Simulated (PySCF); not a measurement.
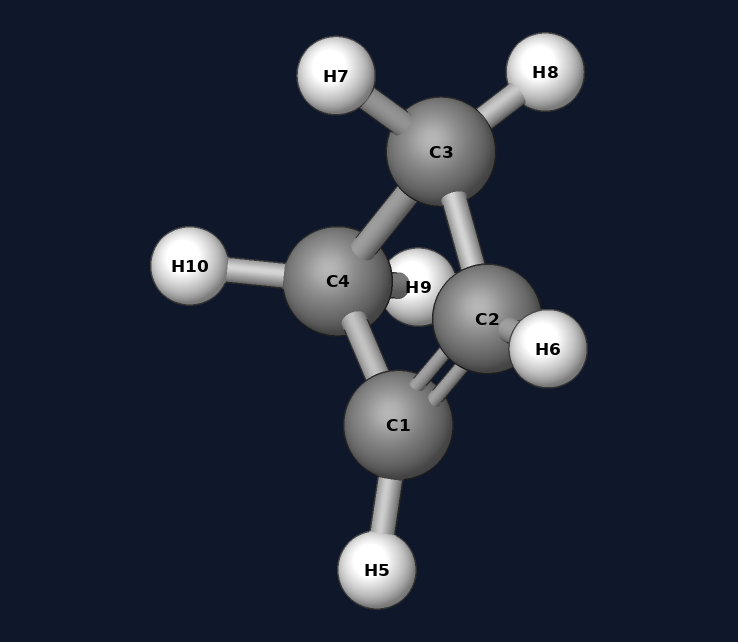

The questions are on isotropic NMR shieldings of the C atoms. Geometry: a distorted geometry made from a computed GFN2-xTB structure, not a minimum. Method: GIAO PBE0/pcSseg-1 NMR shielding, non-relativistic, gas phase (PySCF 2.14.0).

### Which C atom is the most shielded (lowest chemical shift)?

C3 (150.9 ppm).

### Which C atom is the least shielded (highest chemical shift)?

C1 (37.5 ppm).

### How wide is the range of C shifts?

113.4 ppm.

Give the isotropic NMR shieldings of the C atoms atom by atom.

```csv
atom,σ (ppm)
C1,37.5
C2,45.5
C3,150.9
C4,140.9
```

The PBE0/pcSseg-1 NMR shielding run behind this (10 atoms in its input) took 4.5 s of wall time on one thread (processor not recorded).
